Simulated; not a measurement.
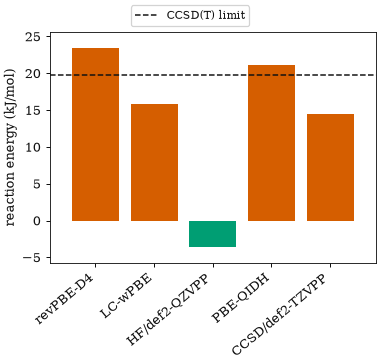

Electronic reaction energy of CH₈AlSbSi (C[SiH]([AlH2])[SbH2]) + SiH₄ ([SiH4]) → CH₉SbSi₂ (C[SiH]([SiH3])[SbH2]) + AlH₃ ([AlH3]) (SMILES in brackets) at several levels (functionals in def2-TZVPP unless a basis is named), isolated molecules at PBE0-D4 triple-zeta geometries, minima by their frequencies, no zero-point or thermal terms. The line is frozen-core CCSD(T) at the basis limit (MP2 extrapolated from triple and quadruple zeta, plus CCSD(T) less MP2 in a smaller set). PBE-QIDH holds a correlation term that converges slowly with the basis, so part of the distance to the limit is basis error. No dispersion term is added to LC-wPBE and PBE-QIDH. The distance of CCSD/def2-TZVPP to the limit includes basis error. Core potentials past Kr.

Q: What range do the values span, the line included?

A: From −3.6 kJ/mol (HF/def2-QZVPP) to 23.5 kJ/mol (revPBE-D4).

Q: Which level comes closest to the line (CCSD(T) limit), and which misses most?

A: Closest PBE-QIDH (21.1 kJ/mol), against 19.7 kJ/mol; farthest HF/def2-QZVPP (−3.6 kJ/mol).

Note: outer-core shells are correlated without core-valence functions, which makes the correlated values less sure; spin-orbit coupling is left out, and with Sb it can shift these values.
